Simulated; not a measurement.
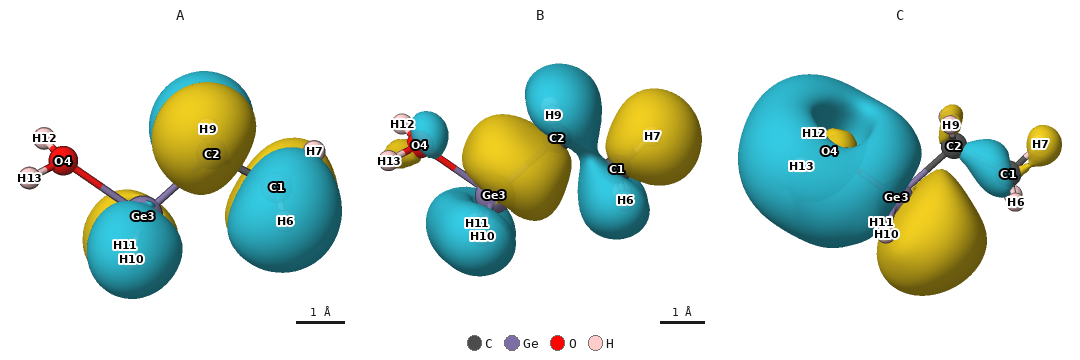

*C2H9GeO (SMILES C[CH2][GeH2][OH2+]) (charge +1). Three frontier orbitals at ±0.06 Å⁻³ᐟ² (yellow and cyan are the two phases), in no order.*

Geometry: B3LYP/6-31G*.

Theory: isolated molecule in a Gaussian basis; Kohn-Sham density functional theory, functional PBE0.

```xyz
13

C     0.8271    1.0145   -2.0410
C    -0.6554    1.1595   -1.6365
Ge   -1.4903   -0.5939   -1.4600
O    -3.3944   -0.1358   -0.8161
H     0.9467    0.5194   -3.0102
H     1.4079    0.4642   -1.2937
H     1.2692    2.0122   -2.1278
H    -1.2167    1.7266   -2.3862
H    -0.7599    1.6676   -0.6728
H    -1.1520   -1.4727   -0.2439
H    -1.8580   -1.3932   -2.7235
H    -4.0807    0.1036   -1.4683
H    -3.8013   -0.7112   -0.1400
```

Question: Which picture is the HOMO−1, the HOMO and the LUMO?

Answer: A is the HOMO−1 (−14.17 eV). Its weight (Hirshfeld) is mainly on C1 (about 25 %), C2 (about 20 %), H6 (about 10 %), H5 (about 10 %), H8 (about 10 %) and H9 (about 10 %). B is the HOMO (−13.30 eV). Its weight (Hirshfeld) is mainly on C2 (about 25 %), Ge3 (about 25 %), C1 (about 15 %) and H7 (about 10 %). C is the LUMO (−6.17 eV). It lies mainly on Ge3 (about 45 %), O4 (about 15 %), H12 (about 10 %) and H13 (about 10 %).

Question: What is the HOMO–LUMO gap?

Answer: 7.13 eV between the orbital energies.

The run behind this (13 atoms in its input) took 5.7 s (wall time) on 2 threads of Intel Xeon 6975P-C (Granite Rapids). Launch command: `dft run input.yaml --threads 2 --pin off --max-ram 4350MiB --events-out events.jsonl --progress --plain --runs-dir runs`. The host was shared, and the program was a development build.
